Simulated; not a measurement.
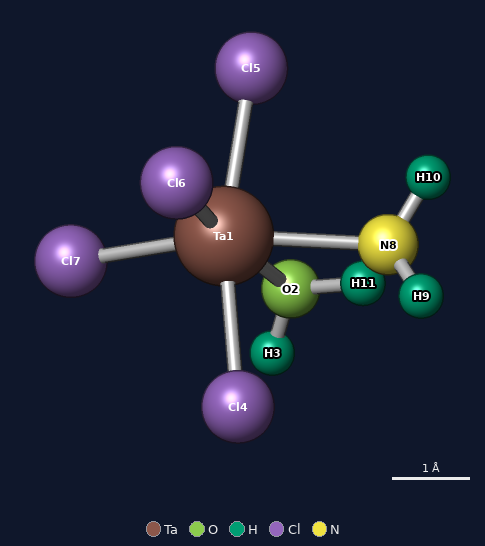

Figure 1. The input geometry (ball-and-stick view, seen at a tilt; atoms are numbered from 1 in the order of the input). Sticks mark near contacts.

**Molecular dynamics, with input and output: TaNH₄Cl₄O (part 1 of 4)**

TaNH₄Cl₄O, computed with RKS PBE/def2-SVP.

It belongs to a series of runs on one base structure; here: dynamics from the highest image of the converged band. Figures and captions count atoms from 1; the log counts them from 0 in places.

Log:
```
Engine: dft, x86_64-unknown-linux-gnu
Functional definition: PBE
  parameter kappa = 0.804
  parameter beta = 0.06672455060314922
  exchange = pbe_x(kappa = kappa, mu = beta*pi^2/3)
  correlation = pbe_c(beta = beta)
1631 factors; their error is unknown
mean field evaluation 1: about -55199.2331 eV, gradient 7.7e1 eV
mean field evaluation 2: about -54962.0224 eV, gradient 2.8e2 eV
mean field evaluation 4: about -55204.9636 eV, gradient 5.0e1 eV
mean field evaluation 8: about -55210.8348 eV, gradient 8.9e-1 eV
mean field evaluation 16: about -55210.7457 eV, gradient 8.3e-4 eV
mean field -55210.74571543 eV, -2028.9574818545 hartree, gradient 4.9e-5 eV, S^2 0.000000; 0 other end points of the search recorded, 0 dependent functions left out
the calculation of the forces begins
reference -55210.74578335 eV, -2028.9574843504 hartree; 50, 50 occupied and 102, 102 virtual orbitals, 1631 factors
md step     0: t =     0.00 fs  T =   100.0 K  F+E_penalty+E_count = -55210.74571543 eV  E_kin = 0.116334 eV  conserved = -55210.62938143 eV  (31 SCF iters)
these checks for a lower state are left out or cut short: starts, cluster_reference, orbital_swaps, neighbouring_geometries, increment
1631 factors; their error is unknown
mean field -55210.74450671 eV, -2028.9574374350 hartree, gradient 2.2e-5 eV, S^2 0.000000; 0 other end points of the search recorded, 0 dependent functions left out
the calculation of the forces begins
reference -55210.74457463 eV, -2028.9574399309 hartree; 50, 50 occupied and 102, 102 virtual orbitals, 1631 factors
md step     1: t =     0.50 fs  T =    99.0 K  F+E_penalty+E_count = -55210.74450671 eV  E_kin = 0.115149 eV  conserved = -55210.62935795 eV  (32 SCF iters)
[... from here on the SCF iterations and repeated set-up lines of each step are left out, up to the last step ...]
md step     2: t =     1.00 fs  T =    96.2 K  F+E_penalty+E_count = -55210.74125603 eV  E_kin = 0.111961 eV  conserved = -55210.62929519 eV  (32 SCF iters)
md step     3: t =     1.50 fs  T =    92.6 K  F+E_penalty+E_count = -55210.73693755 eV  E_kin = 0.107718 eV  conserved = -55210.62922000 eV  (32 SCF iters)
md step     4: t =     2.00 fs  T =    89.0 K  F+E_penalty+E_count = -55210.73271433 eV  E_kin = 0.103548 eV  conserved = -55210.62916593 eV  (32 SCF iters)
md step     5: t =     2.50 fs  T =    86.2 K  F+E_penalty+E_count = -55210.72942907 eV  E_kin = 0.100274 eV  conserved = -55210.62915462 eV  (32 SCF iters)
md step     6: t =     3.00 fs  T =    84.3 K  F+E_penalty+E_count = -55210.72726640 eV  E_kin = 0.098081 eV  conserved = -55210.62918579 eV  (32 SCF iters)
md step     7: t =     3.50 fs  T =    83.0 K  F+E_penalty+E_count = -55210.72575556 eV  E_kin = 0.096518 eV  conserved = -55210.62923781 eV  (32 SCF iters)
md step     8: t =     4.00 fs  T =    81.5 K  F+E_penalty+E_count = -55210.72410023 eV  E_kin = 0.094820 eV  conserved = -55210.62928032 eV  (32 SCF iters)
md step     9: t =     4.50 fs  T =    79.4 K  F+E_penalty+E_count = -55210.72164476 eV  E_kin = 0.092355 eV  conserved = -55210.62929001 eV  (33 SCF iters)
md step    10: t =     5.00 fs  T =    76.5 K  F+E_penalty+E_count = -55210.71823815 eV  E_kin = 0.088978 eV  conserved = -55210.62926063 eV  (32 SCF iters)
md step    11: t =     5.50 fs  T =    73.2 K  F+E_penalty+E_count = -55210.71433899 eV  E_kin = 0.085136 eV  conserved = -55210.62920282 eV  (32 SCF iters)
md step    12: t =     6.00 fs  T =    70.2 K  F+E_penalty+E_count = -55210.71084833 eV  E_kin = 0.081709 eV  conserved = -55210.62913900 eV  (32 SCF iters)
md step    13: t =     6.50 fs  T =    68.5 K  F+E_penalty+E_count = -55210.70876307 eV  E_kin = 0.079670 eV  conserved = -55210.62909312 eV  (32 SCF iters)
md step    14: t =     7.00 fs  T =    68.5 K  F+E_penalty+E_count = -55210.70880036 eV  E_kin = 0.079718 eV  conserved = -55210.62908198 eV  (32 SCF iters)
md step    15: t =     7.50 fs  T =    70.5 K  F+E_penalty+E_count = -55210.71113322 eV  E_kin = 0.082024 eV  conserved = -55210.62910931 eV  (32 SCF iters)
md step    16: t =     8.00 fs  T =    74.1 K  F+E_penalty+E_count = -55210.71533420 eV  E_kin = 0.086171 eV  conserved = -55210.62916361 eV  (33 SCF iters)
md step    17: t =     8.50 fs  T =    78.5 K  F+E_penalty+E_count = -55210.72055569 eV  E_kin = 0.091334 eV  conserved = -55210.62922193 eV  (32 SCF iters)
md step    18: t =     9.00 fs  T =    83.1 K  F+E_penalty+E_count = -55210.72589032 eV  E_kin = 0.096632 eV  conserved = -55210.62925852 eV  (33 SCF iters)
md step    19: t =     9.50 fs  T =    87.3 K  F+E_penalty+E_count = -55210.73077739 eV  E_kin = 0.101523 eV  conserved = -55210.62925480 eV  (33 SCF iters)
md step    20: t =    10.00 fs  T =    91.2 K  F+E_penalty+E_count = -55210.73528671 eV  E_kin = 0.106078 eV  conserved = -55210.62920917 eV  (34 SCF iters)
md step    21: t =    10.50 fs  T =    95.4 K  F+E_penalty+E_count = -55210.74013770 eV  E_kin = 0.110998 eV  conserved = -55210.62913987 eV  (34 SCF iters)
md step    22: t =    11.00 fs  T =   100.9 K  F+E_penalty+E_count = -55210.74642031 eV  E_kin = 0.117343 eV  conserved = -55210.62907685 eV  (34 SCF iters)
md step    23: t =    11.50 fs  T =   108.4 K  F+E_penalty+E_count = -55210.75513452 eV  E_kin = 0.126086 eV  conserved = -55210.62904884 eV  (33 SCF iters)
md step    24: t =    12.00 fs  T =   118.4 K  F+E_penalty+E_count = -55210.76675864 eV  E_kin = 0.137690 eV  conserved = -55210.62906859 eV  (33 SCF iters)
md step    25: t =    12.50 fs  T =   130.6 K  F+E_penalty+E_count = -55210.78104915 eV  E_kin = 0.151917 eV  conserved = -55210.62913194 eV  (34 SCF iters)
md step    26: t =    13.00 fs  T =   144.3 K  F+E_penalty+E_count = -55210.79712149 eV  E_kin = 0.167899 eV  conserved = -55210.62922283 eV  (34 SCF iters)
md step    27: t =    13.50 fs  T =   158.5 K  F+E_penalty+E_count = -55210.81371335 eV  E_kin = 0.184387 eV  conserved = -55210.62932657 eV  (34 SCF iters)
md step    28: t =    14.00 fs  T =   171.9 K  F+E_penalty+E_count = -55210.82943843 eV  E_kin = 0.200000 eV  conserved = -55210.62943814 eV  (34 SCF iters)
md step    29: t =    14.50 fs  T =   183.4 K  F+E_penalty+E_count = -55210.84290258 eV  E_kin = 0.213343 eV  conserved = -55210.62955928 eV  (34 SCF iters)
md step    30: t =    15.00 fs  T =   191.7 K  F+E_penalty+E_count = -55210.85271609 eV  E_kin = 0.223032 eV  conserved = -55210.62968365 eV  (34 SCF iters)
md step    31: t =    15.50 fs  T =   195.8 K  F+E_penalty+E_count = -55210.85760946 eV  E_kin = 0.227830 eV  conserved = -55210.62977933 eV  (34 SCF iters)
md step    32: t =    16.00 fs  T =   195.2 K  F+E_penalty+E_count = -55210.85690263 eV  E_kin = 0.227121 eV  conserved = -55210.62978211 eV  (34 SCF iters)
md step    33: t =    16.50 fs  T =   190.6 K  F+E_penalty+E_count = -55210.85137897 eV  E_kin = 0.221752 eV  conserved = -55210.62962746 eV  (34 SCF iters)
md step    34: t =    17.00 fs  T =   184.6 K  F+E_penalty+E_count = -55210.84409280 eV  E_kin = 0.214774 eV  conserved = -55210.62931837 eV  (34 SCF iters)
md step    35: t =    17.50 fs  T =   181.5 K  F+E_penalty+E_count = -55210.84015161 eV  E_kin = 0.211170 eV  conserved = -55210.62898165 eV  (34 SCF iters)
md step    36: t =    18.00 fs  T =   185.6 K  F+E_penalty+E_count = -55210.84476334 eV  E_kin = 0.215939 eV  conserved = -55210.62882442 eV  (35 SCF iters)
md step    37: t =    18.50 fs  T =   198.8 K  F+E_penalty+E_count = -55210.86025130 eV  E_kin = 0.231271 eV  conserved = -55210.62898061 eV  (35 SCF iters)
md step    38: t =    19.00 fs  T =   219.0 K  F+E_penalty+E_count = -55210.88420826 eV  E_kin = 0.254825 eV  conserved = -55210.62938357 eV  (34 SCF iters)
md step    39: t =    19.50 fs  T =   241.3 K  F+E_penalty+E_count = -55210.91051993 eV  E_kin = 0.280707 eV  conserved = -55210.62981245 eV  (35 SCF iters)
md step    40: t =    20.00 fs  T =   260.1 K  F+E_penalty+E_count = -55210.93259667 eV  E_kin = 0.302532 eV  conserved = -55210.63006423 eV  (34 SCF iters)
md step    41: t =    20.50 fs  T =   271.9 K  F+E_penalty+E_count = -55210.94641423 eV  E_kin = 0.316342 eV  conserved = -55210.63007232 eV  (34 SCF iters)
md step    42: t =    21.00 fs  T =   276.6 K  F+E_penalty+E_count = -55210.95162600 eV  E_kin = 0.321734 eV  conserved = -55210.62989197 eV  (34 SCF iters)
md step    43: t =    21.50 fs  T =   276.1 K  F+E_penalty+E_count = -55210.95083864 eV  E_kin = 0.321215 eV  conserved = -55210.62962371 eV  (34 SCF iters)
md step    44: t =    22.00 fs  T =   274.0 K  F+E_penalty+E_count = -55210.94814544 eV  E_kin = 0.318797 eV  conserved = -55210.62934846 eV  (35 SCF iters)
md step    45: t =    22.50 fs  T =   274.0 K  F+E_penalty+E_count = -55210.94785266 eV  E_kin = 0.318737 eV  conserved = -55210.62911537 eV  (34 SCF iters)
md step    46: t =    23.00 fs  T =   279.1 K  F+E_penalty+E_count = -55210.95366579 eV  E_kin = 0.324714 eV  conserved = -55210.62895187 eV  (35 SCF iters)
md step    47: t =    23.50 fs  T =   291.7 K  F+E_penalty+E_count = -55210.96819086 eV  E_kin = 0.339308 eV  conserved = -55210.62888307 eV  (34 SCF iters)
md step    48: t =    24.00 fs  T =   312.5 K  F+E_penalty+E_count = -55210.99250656 eV  E_kin = 0.363569 eV  conserved = -55210.62893796 eV  (34 SCF iters)
md step    49: t =    24.50 fs  T =   340.9 K  F+E_penalty+E_count = -55211.02571850 eV  E_kin = 0.396577 eV  conserved = -55210.62914187 eV  (34 SCF iters)
md step    50: t =    25.00 fs  T =   374.0 K  F+E_penalty+E_count = -55211.06461484 eV  E_kin = 0.435118 eV  conserved = -55210.62949690 eV  (34 SCF iters)
md step    51: t =    25.50 fs  T =   407.3 K  F+E_penalty+E_count = -55211.10373258 eV  E_kin = 0.473780 eV  conserved = -55210.62995248 eV  (34 SCF iters)
md step    52: t =    26.00 fs  T =   434.9 K  F+E_penalty+E_count = -55211.13626947 eV  E_kin = 0.505892 eV  conserved = -55210.63037791 eV  (35 SCF iters)
md step    53: t =    26.50 fs  T =   451.8 K  F+E_penalty+E_count = -55211.15619396 eV  E_kin = 0.525625 eV  conserved = -55210.63056944 eV  (34 SCF iters)
md step    54: t =    27.00 fs  T =   456.4 K  F+E_penalty+E_count = -55211.16133827 eV  E_kin = 0.531002 eV  conserved = -55210.63033650 eV  (34 SCF iters)
md step    55: t =    27.50 fs  T =   452.5 K  F+E_penalty+E_count = -55211.15606975 eV  E_kin = 0.526394 eV  conserved = -55210.62967530 eV  (34 SCF iters)
md step    56: t =    28.00 fs  T =   448.8 K  F+E_penalty+E_count = -55211.15100274 eV  E_kin = 0.522102 eV  conserved = -55210.62890095 eV  (34 SCF iters)
md step    57: t =    28.50 fs  T =   455.2 K  F+E_penalty+E_count = -55211.15807053 eV  E_kin = 0.529559 eV  conserved = -55210.62851157 eV  (33 SCF iters)
md step    58: t =    29.00 fs  T =   476.6 K  F+E_penalty+E_count = -55211.18318389 eV  E_kin = 0.554404 eV  conserved = -55210.62878035 eV  (34 SCF iters)
md step    59: t =    29.50 fs  T =   509.5 K  F+E_penalty+E_count = -55211.22227526 eV  E_kin = 0.592775 eV  conserved = -55210.62949986 eV  (34 SCF iters)
md step    60: t =    30.00 fs  T =   545.1 K  F+E_penalty+E_count = -55211.26429205 eV  E_kin = 0.634100 eV  conserved = -55210.63019234 eV  (34 SCF iters)
md step    61: t =    30.50 fs  T =   574.0 K  F+E_penalty+E_count = -55211.29823020 eV  E_kin = 0.667714 eV  conserved = -55210.63051646 eV  (34 SCF iters)
md step    62: t =    31.00 fs  T =   591.4 K  F+E_penalty+E_count = -55211.31843367 eV  E_kin = 0.688000 eV  conserved = -55210.63043392 eV  (34 SCF iters)
md step    63: t =    31.50 fs  T =   597.8 K  F+E_penalty+E_count = -55211.32552684 eV  E_kin = 0.695431 eV  conserved = -55210.63009626 eV  (34 SCF iters)
md step    64: t =    32.00 fs  T =   597.1 K  F+E_penalty+E_count = -55211.32434390 eV  E_kin = 0.694664 eV  conserved = -55210.62968030 eV  (34 SCF iters)
md step    65: t =    32.50 fs  T =   594.8 K  F+E_penalty+E_count = -55211.32123679 eV  E_kin = 0.691928 eV  conserved = -55210.62930858 eV  (34 SCF iters)
md step    66: t =    33.00 fs  T =   595.7 K  F+E_penalty+E_count = -55211.32205999 eV  E_kin = 0.693012 eV  conserved = -55210.62904808 eV  (34 SCF iters)
md step    67: t =    33.50 fs  T =   603.5 K  F+E_penalty+E_count = -55211.33097119 eV  E_kin = 0.702032 eV  conserved = -55210.62893872 eV  (32 SCF iters)
md step    68: t =    34.00 fs  T =   619.5 K  F+E_penalty+E_count = -55211.34972447 eV  E_kin = 0.720718 eV  conserved = -55210.62900607 eV  (32 SCF iters)
md step    69: t =    34.50 fs  T =   643.0 K  F+E_penalty+E_count = -55211.37723656 eV  E_kin = 0.747974 eV  conserved = -55210.62926242 eV  (32 SCF iters)
md step    70: t =    35.00 fs  T =   670.3 K  F+E_penalty+E_count = -55211.40944152 eV  E_kin = 0.779752 eV  conserved = -55210.62968933 eV  (33 SCF iters)
md step    71: t =    35.50 fs  T =   695.8 K  F+E_penalty+E_count = -55211.43970108 eV  E_kin = 0.809493 eV  conserved = -55210.63020850 eV  (33 SCF iters)
md step    72: t =    36.00 fs  T =   713.1 K  F+E_penalty+E_count = -55211.46017952 eV  E_kin = 0.829523 eV  conserved = -55210.63065679 eV  (34 SCF iters)
md step    73: t =    36.50 fs  T =   716.6 K  F+E_penalty+E_count = -55211.46446741 eV  E_kin = 0.833661 eV  conserved = -55210.63080673 eV  (33 SCF iters)
md step    74: t =    37.00 fs  T =   705.3 K  F+E_penalty+E_count = -55211.45102235 eV  E_kin = 0.820544 eV  conserved = -55210.63047852 eV  (34 SCF iters)
md step    75: t =    37.50 fs  T =   684.1 K  F+E_penalty+E_count = -55211.42562500 eV  E_kin = 0.795888 eV  conserved = -55210.62973674 eV  (33 SCF iters)
md step    76: t =    38.00 fs  T =   662.8 K  F+E_penalty+E_count = -55211.40003620 eV  E_kin = 0.771045 eV  conserved = -55210.62899111 eV  (34 SCF iters)
md step    77: t =    38.50 fs  T =   650.7 K  F+E_penalty+E_count = -55211.38572226 eV  E_kin = 0.756966 eV  conserved = -55210.62875627 eV  (33 SCF iters)
md step    78: t =    39.00 fs  T =   650.8 K  F+E_penalty+E_count = -55211.38633606 eV  E_kin = 0.757148 eV  conserved = -55210.62918775 eV  (34 SCF iters)
md step    79: t =    39.50 fs  T =   658.1 K  F+E_penalty+E_count = -55211.39547635 eV  E_kin = 0.765548 eV  conserved = -55210.62992846 eV  (33 SCF iters)
md step    80: t =    40.00 fs  T =   663.0 K  F+E_penalty+E_count = -55211.40182122 eV  E_kin = 0.771349 eV  conserved = -55210.63047220 eV  (32 SCF iters)
md step    81: t =    40.50 fs  T =   658.5 K  F+E_penalty+E_count = -55211.39661371 eV  E_kin = 0.766036 eV  conserved = -55210.63057759 eV  (34 SCF iters)
md step    82: t =    41.00 fs  T =   642.3 K  F+E_penalty+E_count = -55211.37756070 eV  E_kin = 0.747240 eV  conserved = -55210.63032085 eV  (33 SCF iters)
md step    83: t =    41.50 fs  T =   617.3 K  F+E_penalty+E_count = -55211.34805212 eV  E_kin = 0.718149 eV  conserved = -55210.62990264 eV  (34 SCF iters)
md step    84: t =    42.00 fs  T =   588.6 K  F+E_penalty+E_count = -55211.31427044 eV  E_kin = 0.684783 eV  conserved = -55210.62948733 eV  (33 SCF iters)
md step    85: t =    42.50 fs  T =   561.7 K  F+E_penalty+E_count = -55211.28260993 eV  E_kin = 0.653446 eV  conserved = -55210.62916384 eV  (33 SCF iters)
md step    86: t =    43.00 fs  T =   540.8 K  F+E_penalty+E_count = -55211.25814833 eV  E_kin = 0.629174 eV  conserved = -55210.62897392 eV  (33 SCF iters)
md step    87: t =    43.50 fs  T =   528.6 K  F+E_penalty+E_count = -55211.24386862 eV  E_kin = 0.614927 eV  conserved = -55210.62894146 eV  (32 SCF iters)
md step    88: t =    44.00 fs  T =   525.3 K  F+E_penalty+E_count = -55211.24022931 eV  E_kin = 0.611149 eV  conserved = -55210.62908036 eV  (33 SCF iters)
md step    89: t =    44.50 fs  T =   529.2 K  F+E_penalty+E_count = -55211.24497015 eV  E_kin = 0.615588 eV  conserved = -55210.62938216 eV  (34 SCF iters)
md step    90: t =    45.00 fs  T =   536.0 K  F+E_penalty+E_count = -55211.25332585 eV  E_kin = 0.623531 eV  conserved = -55210.62979470 eV  (34 SCF iters)
md step    91: t =    45.50 fs  T =   540.5 K  F+E_penalty+E_count = -55211.25896720 eV  E_kin = 0.628769 eV  conserved = -55210.63019866 eV  (33 SCF iters)
md step    92: t =    46.00 fs  T =   537.7 K  F+E_penalty+E_count = -55211.25595582 eV  E_kin = 0.625544 eV  conserved = -55210.63041181 eV  (33 SCF iters)
md step    93: t =    46.50 fs  T =   525.5 K  F+E_penalty+E_count = -55211.24154709 eV  E_kin = 0.611287 eV  conserved = -55210.63026050 eV  (32 SCF iters)
md step    94: t =    47.00 fs  T =   506.2 K  F+E_penalty+E_count = -55211.21865904 eV  E_kin = 0.588929 eV  conserved = -55210.62973044 eV  (32 SCF iters)
md step    95: t =    47.50 fs  T =   487.1 K  F+E_penalty+E_count = -55211.19578724 eV  E_kin = 0.566698 eV  conserved = -55210.62908881 eV  (33 SCF iters)
md step    96: t =    48.00 fs  T =   476.3 K  F+E_penalty+E_count = -55211.18281267 eV  E_kin = 0.554045 eV  conserved = -55210.62876780 eV  (32 SCF iters)
md step    97: t =    48.50 fs  T =   477.6 K  F+E_penalty+E_count = -55211.18462293 eV  E_kin = 0.555621 eV  conserved = -55210.62900161 eV  (32 SCF iters)
md step    98: t =    49.00 fs  T =   488.4 K  F+E_penalty+E_count = -55211.19773655 eV  E_kin = 0.568143 eV  conserved = -55210.62959375 eV  (34 SCF iters)
md step    99: t =    49.50 fs  T =   501.2 K  F+E_penalty+E_count = -55211.21312700 eV  E_kin = 0.583008 eV  conserved = -55210.63011854 eV  (34 SCF iters)
md step   100: t =    50.00 fs  T =   509.0 K  F+E_penalty+E_count = -55211.22245329 eV  E_kin = 0.592153 eV  conserved = -55210.63030052 eV  (34 SCF iters)
md step   101: t =    50.50 fs  T =   509.0 K  F+E_penalty+E_count = -55211.22234396 eV  E_kin = 0.592195 eV  conserved = -55210.63014917 eV  (34 SCF iters)
md step   102: t =    51.00 fs  T =   502.6 K  F+E_penalty+E_count = -55211.21457186 eV  E_kin = 0.584745 eV  conserved = -55210.62982723 eV  (35 SCF iters)
md step   103: t =    51.50 fs  T =   493.7 K  F+E_penalty+E_count = -55211.20377924 eV  E_kin = 0.574291 eV  conserved = -55210.62948778 eV  (34 SCF iters)
md step   104: t =    52.00 fs  T =   486.5 K  F+E_penalty+E_count = -55211.19512241 eV  E_kin = 0.565908 eV  conserved = -55210.62921426 eV  (34 SCF iters)
md step   105: t =    52.50 fs  T =   484.7 K  F+E_penalty+E_count = -55211.19286258 eV  E_kin = 0.563824 eV  conserved = -55210.62903819 eV  (34 SCF iters)
md step   106: t =    53.00 fs  T =   490.6 K  F+E_penalty+E_count = -55211.19975182 eV  E_kin = 0.570779 eV  conserved = -55210.62897302 eV  (34 SCF iters)
md step   107: t =    53.50 fs  T =   505.2 K  F+E_penalty+E_count = -55211.21675514 eV  E_kin = 0.587724 eV  conserved = -55210.62903089 eV  (34 SCF iters)
md step   108: t =    54.00 fs  T =   527.5 K  F+E_penalty+E_count = -55211.24285594 eV  E_kin = 0.613635 eV  conserved = -55210.62922064 eV  (34 SCF iters)
md step   109: t =    54.50 fs  T =   554.8 K  F+E_penalty+E_count = -55211.27497458 eV  E_kin = 0.645445 eV  conserved = -55210.62952993 eV  (32 SCF iters)
md step   110: t =    55.00 fs  T =   583.1 K  F+E_penalty+E_count = -55211.30825508 eV  E_kin = 0.678355 eV  conserved = -55210.62990005 eV  (33 SCF iters)
md step   111: t =    55.50 fs  T =   607.6 K  F+E_penalty+E_count = -55211.33707685 eV  E_kin = 0.706867 eV  conserved = -55210.63020954 eV  (34 SCF iters)
md step   112: t =    56.00 fs  T =   624.7 K  F+E_penalty+E_count = -55211.35698031 eV  E_kin = 0.726682 eV  conserved = -55210.63029880 eV  (34 SCF iters)
md step   113: t =    56.50 fs  T =   633.5 K  F+E_penalty+E_count = -55211.36703007 eV  E_kin = 0.736961 eV  conserved = -55210.63006943 eV  (34 SCF iters)
```

The PBE/def2-SVP dynamics run behind this (11 atoms in its input) took 4.9 min of wall time on 4 threads of Intel Xeon 6975P-C (Granite Rapids), with a peak memory of 0.27 GiB. Launch command: `dft run input.yaml --threads 4 --pin off --max-ram 5120MiB --backend cpu --events-out ev --progress --plain --runs-dir out`. The host was shared, so the time is rough. The program was a development build.
